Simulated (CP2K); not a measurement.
# [PH2]− (phosphanide): PBEsol0/aug-TZV2P-GTH (core potential, admm exchange PBEX, admm type ADMMS, ngrids 4)

Aim: the energy change on altering one bond length of [PH2]− (phosphanide) at PBEsol0/aug-TZV2P-GTH (core potential, admm exchange PBEX, admm type ADMMS, ngrids 4), from 2 runs. 

The results are computed with CP2K 2026.2.

2 further runs of the same task are left out: 1 that didn't finish, 1 set aside as unsound or not needed.

## Step 1: The system as given

The species is [PH2]− (3 atoms), meant as a singlet with charge -1. SMILES: `[PH2-]`. The shape is that of a GFN2-xTB optimisation.

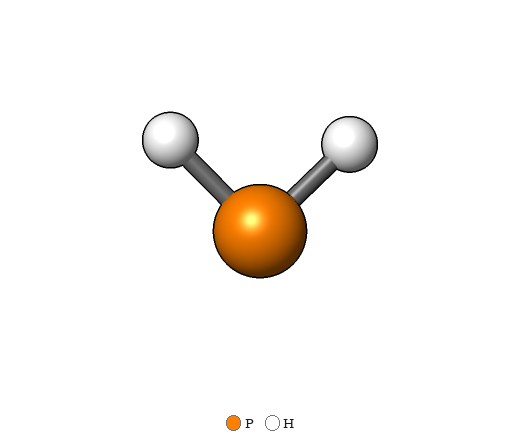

Viewed from a chosen angle; phosphorus orange, hydrogen white.

## Step 2: The energy at PBEsol0/aug-TZV2P-GTH (core potential, admm exchange PBEX, admm type ADMMS, ngrids 4)

Input file job.inp:

```
&GLOBAL
  PROJECT job
  RUN_TYPE ENERGY
  PRINT_LEVEL MEDIUM
&END GLOBAL
&FORCE_EVAL
  METHOD QUICKSTEP
  &DFT
    BASIS_SET_FILE_NAME GTH_BASIS_SETS
    BASIS_SET_FILE_NAME BASIS_ADMM_UZH
    POTENTIAL_FILE_NAME POTENTIAL_UZH
    CHARGE -1
    MULTIPLICITY 1
    &QS
      METHOD GPW
      EPS_DEFAULT 1.0E-10
    &END QS
    &MGRID
      CUTOFF 350
      REL_CUTOFF 50
      NGRIDS 4
    &END MGRID
    &POISSON
      PERIODIC NONE
      POISSON_SOLVER MULTIPOLE
    &END POISSON
    &SCF
      SCF_GUESS ATOMIC
      EPS_SCF 1.0E-06
      MAX_SCF 150
      ADDED_MOS 10
      &DIAGONALIZATION
        ALGORITHM STANDARD
      &END DIAGONALIZATION
      &MIXING
        METHOD DIRECT_P_MIXING
        ALPHA 0.4
      &END MIXING
    &END SCF
    &XC
      &XC_FUNCTIONAL
        &HYB_GGA_XC_PBE_SOL0
        &END HYB_GGA_XC_PBE_SOL0
      &END XC_FUNCTIONAL
      &HF
        FRACTION 0.25
        &SCREENING
          EPS_SCHWARZ 1.0E-09
          SCREEN_ON_INITIAL_P F
        &END SCREENING
        &INTERACTION_POTENTIAL
          POTENTIAL_TYPE COULOMB
        &END INTERACTION_POTENTIAL
        &MEMORY
          MAX_MEMORY 1050
        &END MEMORY
      &END HF
    &END XC
    &AUXILIARY_DENSITY_MATRIX_METHOD
      ADMM_TYPE ADMMS
      EXCH_CORRECTION_FUNC PBEX
    &END AUXILIARY_DENSITY_MATRIX_METHOD
    &PRINT
      &MOMENTS
        PERIODIC F
        REFERENCE COM
        MAX_MOMENT 1
      &END MOMENTS
      &MO ON
        ENERGIES T
        OCCUPATION_NUMBERS T
        NDIGITS 6
        &EACH
          QS_SCF 0
        &END EACH
        ADD_LAST NUMERIC
      &END MO
      &HIRSHFELD OFF
      &END HIRSHFELD
    &END PRINT
  &END DFT
  &SUBSYS
    &CELL
      ABC [angstrom] 12.7 13.3 12.3
      PERIODIC NONE
    &END CELL
    &COORD
      UNIT bohr
      P      0.9428222    -0.5547858     0.4630774
      H      0.1995362     1.8712446     0.3120505
      H     -1.1423394    -1.3164777    -0.7751279
    &END COORD
    &TOPOLOGY
      &CENTER_COORDINATES
      &END CENTER_COORDINATES
    &END TOPOLOGY
    &KIND P
      BASIS_SET ORB aug-TZV2P-GTH-q5
      BASIS_SET AUX_FIT admm-dzp-q5
      POTENTIAL GTH-SCAN-q5
    &END KIND
    &KIND H
      BASIS_SET ORB aug-TZV2P-GTH-q1
      BASIS_SET AUX_FIT admm-dzp-q1
      POTENTIAL GTH-SCAN-q1
    &END KIND
  &END SUBSYS
&END FORCE_EVAL
```

On the command line:

```sh
$ OMP_NUM_THREADS=1 cp2k.psmp -i job.inp -o job.out
```

What it wrote:

```text
CP2K| version string:                                       CP2K version 2026.2
[...]
 GLOBAL| Method name                                                        CP2K
[...]
 GLOBAL| Run type                                                         ENERGY
[...]
 DFT| Spin restricted Kohn-Sham (RKS) calculation                            RKS
 DFT| Multiplicity                                                             1
[...]
 DFT| Charge                                                                  -1
[...]
 FUNCTIONAL| HYB_GGA_XC_PBE_SOL0:
[...]
 QS| Method:                                                                 GPW
[...]
 QS| Density cutoff [a.u.]:                                                175.0
[...]
 QS| Relative density cutoff [a.u.]:                                        25.0
[...]
                             - Atoms:                                          3
[...]
                             - Spherical basis functions:                     52
[...]
 Number of electrons:                                                          8
[...]
     1 P_Mix/Diag. 0.40E+00    6.4     1.26375753        -7.4326223044 -7.43E+00
[...]
    14 DIIS/Diag.  0.23E-06    5.9     0.00000048        -7.7152923105 -7.14E-13
  *** SCF run converged in    14 steps ***
[...]
  Overlap energy of the core charge distribution:               0.00000037047615
  Self energy of the core charge distribution:                -19.14096137172295
  Core Hamiltonian energy:                                      4.63338579625802
  Hartree energy:                                               9.30351424201909
  Exchange-correlation energy:                                 -1.92171127934610
  Hartree-Fock Exchange energy:                                -0.58952006815724
  Total energy:                                                -7.71529231047303
[...]
                     Mulliken Population Analysis
 #  Atom  Element  Kind  Atomic population                           Net charge
       1     P        1          5.718531                             -0.718531
       2     H        2          1.141554                             -0.141554
       3     H        2          1.139916                             -0.139916
 # Total charge                              8.000000                 -1.000000
[...]
  Dipole moment [Debye]
    X= -0.3713319E+00 Y=  0.2175013E+00 Z= -0.1848410E+00  Total=      0.4683593
 ENERGY| Total FORCE_EVAL ( QS ) energy [hartree]             -7.715292310473034
[...]
```

Wall time 89 s (1 thread of Intel Xeon Platinum 8488C (Sapphire Rapids), shared host); peak memory 1.4 GiB.

## Step 3: The distorted shape, same level

Input file qs.inp:

```
&FORCE_EVAL
 METHOD QS
 &DFT
  BASIS_SET_FILE_NAME GTH_BASIS_SETS
  BASIS_SET_FILE_NAME BASIS_ADMM_UZH
  POTENTIAL_FILE_NAME POTENTIAL_UZH
  CHARGE -1
  MULTIPLICITY 1
  &QS
   METHOD GPW
   EPS_DEFAULT 1.0E-10
  &END QS
  &MGRID
   CUTOFF 350
   REL_CUTOFF 50
   NGRIDS 4
  &END MGRID
  &POISSON
   PERIODIC NONE
   POISSON_SOLVER MULTIPOLE
  &END POISSON
  &SCF
   SCF_GUESS ATOMIC
   EPS_SCF 1.0E-06
   MAX_SCF 150
   ADDED_MOS 10
   &DIAGONALIZATION
    ALGORITHM STANDARD
   &END DIAGONALIZATION
   &MIXING
    METHOD DIRECT_P_MIXING
    ALPHA 0.4
   &END MIXING
  &END SCF
  &XC
   &XC_FUNCTIONAL
    &HYB_GGA_XC_PBE_SOL0
    &END HYB_GGA_XC_PBE_SOL0
   &END XC_FUNCTIONAL
   &HF
    FRACTION 0.25
    &SCREENING
     EPS_SCHWARZ 1.0E-09
     SCREEN_ON_INITIAL_P F
    &END SCREENING
    &INTERACTION_POTENTIAL
     POTENTIAL_TYPE COULOMB
    &END INTERACTION_POTENTIAL
    &MEMORY
     MAX_MEMORY 1050
    &END MEMORY
   &END HF
  &END XC
  &AUXILIARY_DENSITY_MATRIX_METHOD
   ADMM_TYPE ADMMS
   EXCH_CORRECTION_FUNC PBEX
  &END AUXILIARY_DENSITY_MATRIX_METHOD
  &PRINT
   &MOMENTS
    PERIODIC F
    REFERENCE COM
    MAX_MOMENT 1
   &END MOMENTS
   &MO ON
    ENERGIES T
    OCCUPATION_NUMBERS T
    NDIGITS 6
    &EACH
     QS_SCF 0
    &END EACH
    ADD_LAST NUMERIC
   &END MO
   &HIRSHFELD OFF
   &END HIRSHFELD
  &END PRINT
 &END DFT
 &SUBSYS
  &CELL
   ABC [angstrom] 12.7 13.2 12.3
   PERIODIC NONE
  &END CELL
  &COORD
   UNIT bohr
   P      0.8685087    -0.3122338     0.4479785
   H      0.1995362     1.8712446     0.3120505
   H     -1.2166529    -1.0739257    -0.7902268
  &END COORD
  &TOPOLOGY
   &CENTER_COORDINATES
   &END CENTER_COORDINATES
  &END TOPOLOGY
  &KIND P
   BASIS_SET ORB aug-TZV2P-GTH-q5
   BASIS_SET AUX_FIT admm-dzp-q5
   POTENTIAL GTH-SCAN-q5
  &END KIND
  &KIND H
   BASIS_SET ORB aug-TZV2P-GTH-q1
   BASIS_SET AUX_FIT admm-dzp-q1
   POTENTIAL GTH-SCAN-q1
  &END KIND
 &END SUBSYS
&END FORCE_EVAL

&GLOBAL
 PROJECT qs
 RUN_TYPE ENERGY
 PRINT_LEVEL MEDIUM
&END GLOBAL
```

On the command line:

```sh
$ OMP_NUM_THREADS=1 cp2k.psmp -i qs.inp > qs.out 2>&1
```

What it wrote:

```text
CP2K| version string:                                       CP2K version 2026.2
[...]
 GLOBAL| Method name                                                        CP2K
[...]
 GLOBAL| Run type                                                         ENERGY
[...]
 DFT| Spin restricted Kohn-Sham (RKS) calculation                            RKS
 DFT| Multiplicity                                                             1
[...]
 DFT| Charge                                                                  -1
[...]
 FUNCTIONAL| HYB_GGA_XC_PBE_SOL0:
[...]
 QS| Method:                                                                 GPW
[...]
 QS| Density cutoff [a.u.]:                                                175.0
[...]
 QS| Relative density cutoff [a.u.]:                                        25.0
[...]
                             - Atoms:                                          3
[...]
                             - Spherical basis functions:                     52
[...]
 Number of electrons:                                                          8
[...]
     1 P_Mix/Diag. 0.40E+00    5.8     1.29120238        -7.3616959275 -7.36E+00
[...]
    13 DIIS/Diag.  0.72E-06    6.0     0.00000096        -7.6923893752 -9.67E-12
  *** SCF run converged in    13 steps ***
[...]
  Overlap energy of the core charge distribution:               0.00000358574293
  Self energy of the core charge distribution:                -19.14096137172295
  Core Hamiltonian energy:                                      4.76012409198623
  Hartree energy:                                               9.23686767037248
  Exchange-correlation energy:                                 -1.94891000988330
  Hartree-Fock Exchange energy:                                -0.59951334173560
  Total energy:                                                -7.69238937524021
[...]
                     Mulliken Population Analysis
 #  Atom  Element  Kind  Atomic population                           Net charge
       1     P        1          5.704700                             -0.704700
       2     H        2          1.152452                             -0.152452
       3     H        2          1.142849                             -0.142849
 # Total charge                              8.000000                 -1.000000
[...]
  Dipole moment [Debye]
    X= -0.4440686E+00 Y=  0.4490356E+00 Z= -0.2001449E+00  Total=      0.6624862
 ENERGY| Total FORCE_EVAL ( QS ) energy [hartree]             -7.692389375240210
[...]
```

Run time: 80 s. Hardware: 1 thread of Intel Xeon Platinum 8488C (Sapphire Rapids), shared host; peak memory 1.4 GiB.

## Step 4: What came out

Level: PBEsol0/aug-TZV2P-GTH (core potential, admm exchange PBEX, admm type ADMMS, ngrids 4).

| quantity | value |
| --- | --- |
| first shape: total energy | -7.71529 Eh |
| first shape: HOMO energy | 0.90 eV |
| first shape: LUMO energy | 3.46 eV |
| first shape: HOMO–LUMO gap (to an unbound level, set by the basis) | 2.56 eV |
| distorted shape: total energy | -7.69239 Eh |
| distorted shape: HOMO energy | 0.92 eV |
| distorted shape: LUMO energy | 3.46 eV |
| distorted shape: HOMO–LUMO gap (to an unbound level, set by the basis) | 2.54 eV |
| energy change with the P1–H2 bond shortened from 1.345 to 1.211 Å | 0.623 eV |

In words: With the P1–H2 bond shortened from 1.345 to 1.211 Å the energy rises by 0.62 eV (60.1 kJ/mol). The first shape isn't relaxed at this level, so the change isn't measured from a minimum. The HOMO (first shape) lies at positive energy, 0.90 eV; only total energies tell whether the electron is bound. The HOMO (distorted shape) lies at positive energy, 0.92 eV; only total energies tell whether the electron is bound.
